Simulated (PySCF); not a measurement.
# C2H9BN−: electronic excitations at several levels of theory, part 2 of 2

PySCF 2.14.0. Atoms count from 0.

## 9. Excited states and response: CAM-B3LYP/def2-SVPD

The job: settings as JSON, then the geometry in Å.

```
{"job": {"kind": "uv", "xc": "CAM-B3LYP", "basis": "def2-SVPD", "ip": true}, "charge": -1, "multiplicity": 1}
C     -1.708533    -0.110519    -0.559078
C     -0.346990    -0.543857    -0.032595
B      0.869275     0.504119    -0.376070
N      2.218102    -0.049403     0.169606
H     -1.983419     0.882154    -0.159097
H     -2.541056    -0.803846    -0.319544
H     -1.682261     0.000116    -1.658095
H     -0.421903    -0.690927     1.067903
H     -0.096092    -1.545687    -0.438072
H      0.954503     0.629753    -1.629110
H      0.538376     1.649209     0.088346
H      2.167046    -0.062142     1.192063
H      2.949884     0.638604    -0.018670
```

Method: TDDFT CAM-B3LYP/def2-SVPD, vertical, gas phase, core orbitals frozen in the response.

Output:

```text
coarse grid: 9904 points
cycle   1  E = -160.9333521279  dE =  3.009e-02  |g| = 5.741e-01  |ddm| = 4.322e+00
cycle   2  E = -160.9237980913  dE =  9.554e-03  |g| = 6.707e-01  |ddm| = 4.148e+00
cycle   3  E = -161.0375796596  dE = -1.138e-01  |g| = 5.242e-02  |ddm| = 2.134e+00
cycle   4  E = -161.0381016450  dE = -5.220e-04  |g| = 2.955e-02  |ddm| = 2.775e-01
cycle   5  E = -161.0383107778  dE = -2.091e-04  |g| = 4.532e-03  |ddm| = 4.680e-02
cycle   6  E = -161.0383163776  dE = -5.600e-06  |g| = 1.624e-03  |ddm| = 2.756e-02
final grid: 92968 points
cycle   7  E = -161.0651273839  dE = -2.641e-05  |g| = 4.114e-03  |ddm| = 6.026e-02
cycle   8  E = -161.0651275540  dE = -1.701e-07  |g| = 4.165e-03  |ddm| = 1.531e-02
cycle   9  E = -161.0651316827  dE = -4.129e-06  |g| = 3.150e-04  |ddm| = 9.227e-03
cycle  10  E = -161.0651317045  dE = -2.175e-08  |g| = 1.805e-04  |ddm| = 1.327e-03
cycle  11  E = -161.0651317128  dE = -8.331e-09  |g| = 3.222e-05  |ddm| = 6.427e-04
cycle  12  E = -161.0651317132  dE = -4.326e-10  |g| = 1.138e-05  |ddm| = 1.532e-04
converged SCF energy = -161.0651317132

Static polarisability (au): isotropic 66.537, principal 61.837 65.652 72.123

Singlet excitations
state   eV       nm        f      main configurations
  1   4.4512    278.5   0.00070   H->L 0.62, H->L+1 0.33
  2   5.3293    232.6   0.00789   H->L+1 0.54, H->L 0.34
  3   5.7426    215.9   0.03125   H->L+2 0.73, H-1->L 0.10
  4   5.9630    207.9   0.00558   H-1->L 0.82, H->L+2 0.10
  5   6.2578    198.1   0.00709   H-1->L+1 0.76, H-2->L 0.11
  6   6.4181    193.2   0.02564   H->L+3 0.27, H-2->L+1 0.20, H-2->L 0.20
  7   6.6695    185.9   0.05941   H->L+3 0.34, H->L+4 0.27, H-2->L 0.10
  8   6.7997    182.3   0.02703   H->L+4 0.28, H-2->L 0.25, H->L+3 0.16
  9   6.9236    179.1   0.08132   H-1->L+2 0.76
 10   7.1103    174.4   0.04605   H->L+5 0.51, H-2->L+1 0.12

Triplet excitations (Tamm-Dancoff, eV): 4.2680 5.2330 5.5802 5.8184
Vertical ionisation energy (delta-SCF) = 3.0596 eV
```

Run time: 31 s. Hardware: 1 thread, shared host.

In short: HOMO -2.19 eV, LUMO 5.16 eV; lowest singlet 4.45 eV.

## 10. TDDFT and polarisability: wB97X-D/def2-SVPD

Same as in step 9 but for these lines:

```diff
@@ -1,2 +1,2 @@
-{"job": {"kind": "uv", "xc": "CAM-B3LYP", "basis": "def2-SVPD", "ip": true}, "charge": -1, "multiplicity": 1}
+{"job": {"kind": "uv", "xc": "wB97X-D", "basis": "def2-SVPD", "ip": true}, "charge": -1, "multiplicity": 1}
 C     -1.708533    -0.110519    -0.559078
```

With the program's defaults for keys left out, this is: TDDFT wB97X-D/def2-SVPD, vertical, gas phase, core orbitals frozen in the response.

Output:

```text
coarse grid: 9904 points
cycle   1  E = -160.9956975317  dE =  4.294e-02  |g| = 5.429e-01  |ddm| = 4.027e+00
cycle   2  E = -161.0196205205  dE = -2.392e-02  |g| = 5.446e-01  |ddm| = 2.875e+00
cycle   3  E = -161.0900365122  dE = -7.042e-02  |g| = 4.442e-02  |ddm| = 1.138e+00
cycle   4  E = -161.0905233678  dE = -4.869e-04  |g| = 2.512e-02  |ddm| = 3.680e-01
cycle   5  E = -161.0906868319  dE = -1.635e-04  |g| = 4.630e-03  |ddm| = 1.146e-01
cycle   6  E = -161.0906955710  dE = -8.739e-06  |g| = 1.787e-03  |ddm| = 7.643e-02
final grid: 92968 points
cycle   7  E = -161.1119045439  dE = -6.929e-05  |g| = 5.313e-03  |ddm| = 1.135e-01
cycle   8  E = -161.1119080335  dE = -3.490e-06  |g| = 4.303e-03  |ddm| = 1.721e-02
cycle   9  E = -161.1119122601  dE = -4.227e-06  |g| = 5.633e-04  |ddm| = 1.401e-02
cycle  10  E = -161.1119123651  dE = -1.050e-07  |g| = 2.946e-04  |ddm| = 3.623e-03
cycle  11  E = -161.1119124005  dE = -3.537e-08  |g| = 6.292e-05  |ddm| = 3.613e-03
cycle  12  E = -161.1119124047  dE = -4.215e-09  |g| = 3.234e-05  |ddm| = 1.507e-03
cycle  13  E = -161.1119124056  dE = -8.819e-10  |g| = 7.982e-06  |ddm| = 6.973e-04
converged SCF energy = -161.1119124056

Static polarisability (au): isotropic 67.381, principal 62.725 66.804 72.613

Singlet excitations
state   eV       nm        f      main configurations
  1   4.6030    269.4   0.00058   H->L 0.77, H->L+1 0.17
  2   5.6524    219.3   0.02073   H->L+1 0.60, H->L 0.18, H->L+3 0.10
  3   5.9225    209.3   0.04015   H->L+2 0.63, H-1->L 0.20
  4   6.1407    201.9   0.01455   H-1->L 0.73, H->L+2 0.19
  5   6.5013    190.7   0.01039   H-1->L+1 0.67, H-2->L 0.16
  6   6.6542    186.3   0.03418   H-2->L 0.29, H-2->L+1 0.17, H-1->L+1 0.17
  7   6.9041    179.6   0.08467   H->L+3 0.36, H->L+4 0.32
  8   7.0393    176.1   0.06512   H-1->L+2 0.26, H->L+3 0.16, H->L+4 0.14
  9   7.0996    174.6   0.05176   H-1->L+2 0.49, H-2->L 0.15, H->L+4 0.13
 10   7.2774    170.4   0.05547   H->L+5 0.45, H->L+6 0.26, H-1->L+2 0.12

Triplet excitations (Tamm-Dancoff, eV): 4.5076 5.6057 5.8393 6.0669
Vertical ionisation energy (delta-SCF) = 3.0113 eV
```

Run time: 30 s. Hardware: 1 thread, shared host.

This run: HOMO -2.69 eV, LUMO 6.02 eV; lowest singlet 4.60 eV.

## 11. Ultraviolet spectrum: LC-wPBE/def2-SVPD

Same as in step 10 but for these lines:

```diff
@@ -1,2 +1,2 @@
-{"job": {"kind": "uv", "xc": "wB97X-D", "basis": "def2-SVPD", "ip": true}, "charge": -1, "multiplicity": 1}
+{"job": {"kind": "uv", "xc": "LC-wPBE", "basis": "def2-SVPD", "ip": true}, "charge": -1, "multiplicity": 1}
 C     -1.708533    -0.110519    -0.559078
```

Level: TDDFT LC-wPBE/def2-SVPD, vertical, gas phase, core orbitals frozen in the response.

Output:

```text
coarse grid: 9904 points
cycle   1  E = -160.9607136340  dE =  9.011e-02  |g| = 5.078e-01  |ddm| = 4.051e+00
cycle   2  E = -160.9997644230  dE = -3.905e-02  |g| = 4.326e-01  |ddm| = 2.649e+00
cycle   3  E = -161.0425669196  dE = -4.280e-02  |g| = 4.475e-02  |ddm| = 9.359e-01
cycle   4  E = -161.0431304060  dE = -5.635e-04  |g| = 2.203e-02  |ddm| = 3.117e-01
cycle   5  E = -161.0432653477  dE = -1.349e-04  |g| = 4.090e-03  |ddm| = 7.754e-02
cycle   6  E = -161.0432727365  dE = -7.389e-06  |g| = 1.487e-03  |ddm| = 5.269e-02
final grid: 92968 points
cycle   7  E = -161.0665126053  dE = -2.226e-05  |g| = 4.655e-03  |ddm| = 5.960e-02
cycle   8  E = -161.0665154294  dE = -2.824e-06  |g| = 4.083e-03  |ddm| = 1.465e-02
cycle   9  E = -161.0665192100  dE = -3.781e-06  |g| = 3.055e-04  |ddm| = 9.935e-03
cycle  10  E = -161.0665192475  dE = -3.746e-08  |g| = 1.911e-04  |ddm| = 1.513e-03
cycle  11  E = -161.0665192621  dE = -1.464e-08  |g| = 3.646e-05  |ddm| = 1.203e-03
cycle  12  E = -161.0665192642  dE = -2.125e-09  |g| = 1.492e-05  |ddm| = 6.203e-04
cycle  13  E = -161.0665192645  dE = -2.319e-10  |g| = 4.072e-06  |ddm| = 2.224e-04
converged SCF energy = -161.0665192645

Static polarisability (au): isotropic 64.279, principal 60.026 63.325 69.487

Singlet excitations
state   eV       nm        f      main configurations
  1   4.9911    248.4   0.00092   H->L 0.72, H->L+1 0.17
  2   6.2233    199.2   0.04042   H->L+1 0.40, H->L 0.20, H->L+3 0.18
  3   6.3996    193.7   0.02579   H->L+2 0.53, H-1->L 0.19
  4   6.6864    185.4   0.01128   H-1->L 0.68, H->L+2 0.16
  5   7.0609    175.6   0.01376   H-1->L+1 0.54, H-2->L 0.16, H-1->L+2 0.09
  6   7.1820    172.6   0.03685   H-1->L+1 0.19, H-2->L+1 0.17, H-2->L 0.17
  7   7.4366    166.7   0.09320   H->L+4 0.27, H->L+3 0.23, H->L+2 0.15
  8   7.5994    163.1   0.06842   H-1->L+2 0.44, H->L+6 0.18, H->L+5 0.10
  9   7.6747    161.5   0.00678   H-2->L 0.32, H->L+3 0.24, H->L+4 0.09
 10   7.8306    158.3   0.07567   H->L+6 0.28, H-1->L+2 0.28, H->L+5 0.20

Triplet excitations (Tamm-Dancoff, eV): 4.7573 5.9575 6.1939 6.4552
Vertical ionisation energy (delta-SCF) = 3.1587 eV
```

It took 34 s on 1 thread, shared host.

Key values: HOMO -3.47 eV, LUMO 6.04 eV; lowest singlet 4.99 eV.

## 12. Ultraviolet spectrum: PBE0/6-31G*

Same as in step 11 but for these lines:

```diff
@@ -1,2 +1,2 @@
-{"job": {"kind": "uv", "xc": "LC-wPBE", "basis": "def2-SVPD", "ip": true}, "charge": -1, "multiplicity": 1}
+{"job": {"kind": "uv", "xc": "PBE0", "basis": "6-31G*"}, "charge": -1, "multiplicity": 1}
 C     -1.708533    -0.110519    -0.559078
```

With the program's defaults for keys left out, this is: TDDFT PBE0/6-31G*, vertical, gas phase, core orbitals frozen in the response.

Output:

```text
coarse grid: 9904 points
cycle   1  E = -160.9356512108  dE =  1.951e-02  |g| = 6.685e-01  |ddm| = 2.849e+00
cycle   2  E = -160.8936143745  dE =  4.204e-02  |g| = 8.115e-01  |ddm| = 1.990e+00
cycle   3  E = -161.0673888555  dE = -1.738e-01  |g| = 6.117e-02  |ddm| = 1.068e+00
cycle   4  E = -161.0681761436  dE = -7.873e-04  |g| = 2.668e-02  |ddm| = 8.064e-02
cycle   5  E = -161.0683402019  dE = -1.641e-04  |g| = 5.579e-03  |ddm| = 2.845e-02
cycle   6  E = -161.0683475611  dE = -7.359e-06  |g| = 1.687e-03  |ddm| = 6.871e-03
final grid: 92968 points
cycle   7  E = -161.0345860396  dE = -1.969e-05  |g| = 8.161e-03  |ddm| = 1.889e-02
cycle   8  E = -161.0345778812  dE =  8.158e-06  |g| = 1.010e-02  |ddm| = 1.916e-02
cycle   9  E = -161.0346037938  dE = -2.591e-05  |g| = 3.583e-04  |ddm| = 1.016e-02
cycle  10  E = -161.0346038197  dE = -2.590e-08  |g| = 1.764e-04  |ddm| = 4.921e-04
cycle  11  E = -161.0346038266  dE = -6.868e-09  |g| = 2.758e-05  |ddm| = 1.671e-04
cycle  12  E = -161.0346038268  dE = -1.991e-10  |g| = 9.959e-06  |ddm| = 4.967e-05
converged SCF energy = -161.0346038268

Static polarisability (au): isotropic 48.244, principal 43.580 47.281 53.872

Singlet excitations
state   eV       nm        f      main configurations
  1   6.4404    192.5   0.00494   H->L+1 0.75, H->L 0.22
  2   6.8854    180.1   0.00722   H->L 0.75, H->L+1 0.23
  3   7.9220    156.5   0.00877   H->L+2 0.64, H->L+4 0.14, H->L+5 0.08
  4   8.0031    154.9   0.00197   H-1->L 0.94
  5   8.1781    151.6   0.01657   H-1->L+1 0.95
  6   8.3203    149.0   0.03103   H->L+3 0.89
  7   8.3609    148.3   0.00632   H->L+4 0.58, H->L+2 0.27
  8   8.5404    145.2   0.03228   H-2->L+1 0.62, H-2->L 0.19, H->L+5 0.09
  9   8.7315    142.0   0.01230   H-2->L 0.70, H-2->L+1 0.12
 10   8.8313    140.4   0.01324   H->L+5 0.52, H-2->L+1 0.18, H->L+4 0.10

Triplet excitations (Tamm-Dancoff, eV): 5.9507 6.7516 7.4962 7.7050
```

It took 4.9 s on 1 thread, shared host.

This run: HOMO -0.02 eV, LUMO 7.86 eV; lowest singlet 6.44 eV.

## 13. Ultraviolet spectrum: PBE0/def2-SVP

Same as in step 12 but for these lines:

```diff
@@ -1,2 +1,2 @@
-{"job": {"kind": "uv", "xc": "PBE0", "basis": "6-31G*"}, "charge": -1, "multiplicity": 1}
+{"job": {"kind": "uv", "xc": "PBE0", "basis": "def2-SVP"}, "charge": -1, "multiplicity": 1}
 C     -1.708533    -0.110519    -0.559078
```

With the program's defaults for keys left out, this is: TDDFT PBE0/def2-SVP, vertical, gas phase, core orbitals frozen in the response.

Output:

```text
coarse grid: 9904 points
cycle   1  E = -160.7900463730  dE = -1.205e-02  |g| = 6.336e-01  |ddm| = 3.256e+00
cycle   2  E = -160.7309792488  dE =  5.907e-02  |g| = 8.269e-01  |ddm| = 2.497e+00
cycle   3  E = -160.9146731400  dE = -1.837e-01  |g| = 5.805e-02  |ddm| = 1.457e+00
cycle   4  E = -160.9153726291  dE = -6.995e-04  |g| = 2.922e-02  |ddm| = 9.382e-02
cycle   5  E = -160.9155714838  dE = -1.989e-04  |g| = 5.676e-03  |ddm| = 3.577e-02
cycle   6  E = -160.9155789861  dE = -7.502e-06  |g| = 1.970e-03  |ddm| = 7.885e-03
final grid: 92968 points
cycle   7  E = -160.9346256555  dE = -1.976e-05  |g| = 8.015e-03  |ddm| = 2.591e-02
cycle   8  E = -160.9346159395  dE =  9.716e-06  |g| = 1.014e-02  |ddm| = 2.186e-02
cycle   9  E = -160.9346427304  dE = -2.679e-05  |g| = 3.168e-04  |ddm| = 1.227e-02
cycle  10  E = -160.9346427491  dE = -1.869e-08  |g| = 1.632e-04  |ddm| = 5.380e-04
cycle  11  E = -160.9346427551  dE = -6.027e-09  |g| = 2.258e-05  |ddm| = 1.844e-04
cycle  12  E = -160.9346427552  dE = -1.281e-10  |g| = 8.750e-06  |ddm| = 4.494e-05
converged SCF energy = -160.9346427552

Static polarisability (au): isotropic 52.447, principal 47.962 51.246 58.133

Singlet excitations
state   eV       nm        f      main configurations
  1   5.7212    216.7   0.00457   H->L+1 0.91
  2   5.8366    212.4   0.00461   H->L 0.92
  3   6.9597    178.1   0.00350   H->L+2 0.68, H-1->L 0.10, H->L+4 0.09
  4   7.0229    176.5   0.00181   H-1->L 0.86
  5   7.2906    170.1   0.04116   H->L+3 0.89
  6   7.4094    167.3   0.02675   H-1->L+1 0.93
  7   7.4474    166.5   0.01047   H->L+4 0.75, H->L+2 0.16
  8   7.7297    160.4   0.01348   H-2->L 0.89
  9   7.8204    158.5   0.03673   H-2->L+1 0.66, H->L+5 0.18
 10   7.9839    155.3   0.00841   H->L+5 0.49, H-2->L+1 0.26, H->L+6 0.13

Triplet excitations (Tamm-Dancoff, eV): 5.3456 5.7447 6.7211 6.7968
```

Wall time 6.6 s (1 thread, shared host).

Key values: HOMO -0.24 eV, LUMO 6.53 eV; lowest singlet 5.72 eV.

## 14. TDDFT and polarisability: PBE0/def2-TZVP

Same as in step 13 but for these lines:

```diff
@@ -1,2 +1,2 @@
-{"job": {"kind": "uv", "xc": "PBE0", "basis": "def2-SVP"}, "charge": -1, "multiplicity": 1}
+{"job": {"kind": "uv", "xc": "PBE0", "basis": "def2-TZVP"}, "charge": -1, "multiplicity": 1}
 C     -1.708533    -0.110519    -0.559078
```

Method: TDDFT PBE0/def2-TZVP, vertical, gas phase, core orbitals frozen in the response.

Output:

```text
coarse grid: 9904 points
cycle   1  E = -160.9886835868  dE =  3.477e-03  |g| = 6.734e-01  |ddm| = 2.275e+00
cycle   2  E = -160.8650420512  dE =  1.236e-01  |g| = 9.929e-01  |ddm| = 4.261e+00
cycle   3  E = -161.1281653968  dE = -2.631e-01  |g| = 6.639e-02  |ddm| = 3.113e+00
cycle   4  E = -161.1288394433  dE = -6.740e-04  |g| = 4.195e-02  |ddm| = 1.028e-01
cycle   5  E = -161.1292287075  dE = -3.893e-04  |g| = 6.539e-03  |ddm| = 4.504e-02
cycle   6  E = -161.1292381874  dE = -9.480e-06  |g| = 2.420e-03  |ddm| = 9.357e-03
final grid: 92968 points
cycle   7  E = -161.1178081160  dE = -5.203e-05  |g| = 8.602e-03  |ddm| = 5.865e-02
cycle   8  E = -161.1177943830  dE =  1.373e-05  |g| = 1.135e-02  |ddm| = 2.849e-02
cycle   9  E = -161.1178263521  dE = -3.197e-05  |g| = 5.086e-04  |ddm| = 1.569e-02
cycle  10  E = -161.1178263879  dE = -3.578e-08  |g| = 3.251e-04  |ddm| = 1.024e-03
cycle  11  E = -161.1178264110  dE = -2.313e-08  |g| = 4.028e-05  |ddm| = 3.520e-04
cycle  12  E = -161.1178264115  dE = -4.156e-10  |g| = 1.230e-05  |ddm| = 7.868e-05
converged SCF energy = -161.1178264115

Static polarisability (au): isotropic 62.272, principal 57.179 60.790 68.849

Singlet excitations
state   eV       nm        f      main configurations
  1   5.0304    246.5   0.00650   H->L+1 0.98
  2   5.3060    233.7   0.00505   H->L 0.97
  3   5.9898    207.0   0.00476   H->L+2 0.93
  4   6.3873    194.1   0.00459   H-1->L 0.94
  5   6.4743    191.5   0.05326   H->L+3 0.95
  6   6.5458    189.4   0.01596   H-1->L+1 0.97
  7   6.7748    183.0   0.02497   H->L+4 0.92
  8   6.9960    177.2   0.02200   H-2->L+1 0.76, H->L+5 0.13
  9   7.1374    173.7   0.02127   H-2->L 0.91
 10   7.2190    171.7   0.00220   H->L+5 0.78, H-2->L+1 0.15

Triplet excitations (Tamm-Dancoff, eV): 4.7614 5.2087 5.8393 6.1881
```

Wall time 15 s (1 thread, shared host).

In short: HOMO -0.67 eV, LUMO 5.58 eV; lowest singlet 5.03 eV.

## 15. Side by side: electronic excitations

Excitations and ground-state properties, with basis size and wall time:

```csv
run,lowest singlet (eV),brightest (eV),f,gap (eV),α (Å³),functions,time
HF/def2-SVPD,5.53,8.18,0.118,10.21,9.02,152,8.7 s
LDA/def2-SVPD,3.57,5.40,0.036,3.55,10.95,152,17 s
PBE/def2-SVPD,3.53,5.43,0.037,3.51,10.68,152,29 s
B3LYP/def2-SVPD,4.10,6.37,0.056,4.97,10.16,152,24 s
PBE0/def2-SVPD,4.27,6.59,0.087,5.38,10.03,152,24 s
BHandHLYP/def2-SVPD,4.73,7.16,0.089,7.07,9.57,152,41 s
CAM-B3LYP/def2-SVPD,4.45,6.92,0.081,7.36,9.86,152,31 s
wB97X-D/def2-SVPD,4.60,6.90,0.085,8.71,9.98,152,30 s
LC-wPBE/def2-SVPD,4.99,7.44,0.093,9.51,9.53,152,34 s
PBE0/6-31G*,6.44,8.54,0.032,7.88,7.15,74,4.9 s
PBE0/def2-SVP,5.72,7.29,0.041,6.77,7.77,101,6.6 s
PBE0/def2-TZVP,5.03,6.47,0.053,6.25,9.23,178,15 s
```

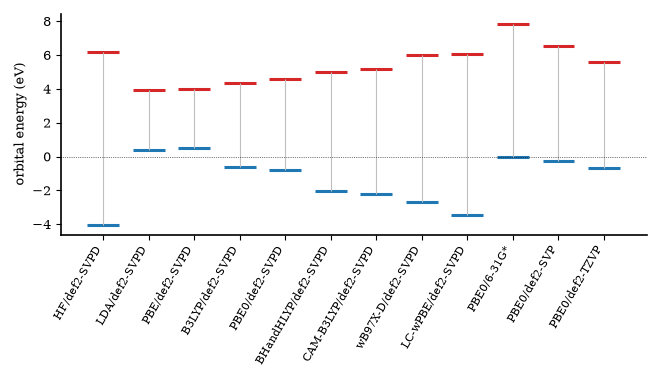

HOMO (blue) and LUMO (red) run by run.

## 16. Results

The summary covers parts 1 to 2.

| quantity | value |
| --- | --- |
| point group | C1 |
| rotational constants (main isotopes) | 23.02, 3.42, 3.20 GHz |
| lowest singlet (HF/def2-SVPD) | 5.53 eV (224 nm), f = 0.001 |
| brightest single state of those computed | state 8, 8.18 eV, f = 0.118 |
| lowest triplet | 5.19 eV |
| vertical ionisation energy (ΔSCF) | 2.24 eV |
| range of the lowest singlet | 3.53 to 6.44 eV |

What this shows: Single values in the summary come from the first run of each kind that ended normally (HF/def2-SVPD), which need not be the best level. Over 3 steps the energy fell by 0.059 eV; of the close pairs, B2–H9 changed most, 1.225 to 1.262 Å. The first singlet state (HOMO→LUMO 0.72, HOMO→LUMO+1 0.14) lies at 5.53 eV and is weak; of the 10 states computed, the strongest absorption comes from state 8 at 8.18 eV (the last state computed is bright too, and its partners may lie past the list). The lowest triplet lies 0.34 eV below the lowest singlet (triplets in Tamm-Dancoff, singlets in full TDDFT). In the gas-phase run even the lowest singlet lies above the computed detachment energy of this anion, so its states are not to be taken as bound. At HF/def2-SVPD, all states lie near or above the ionisation energy, where they hang on the basis. The orbital energy would give 4.02 eV for ionisation, ΔSCF gives 2.24 eV. The lowest singlet runs from 3.53 eV (PBE/def2-SVPD) to 6.44 eV (PBE0/6-31G*), while the orbital gap spans 3.51 to 10.21 eV. The lowest state need not be the same one in every run. The runs solved for a few states only, so the brightest column depends on that window.
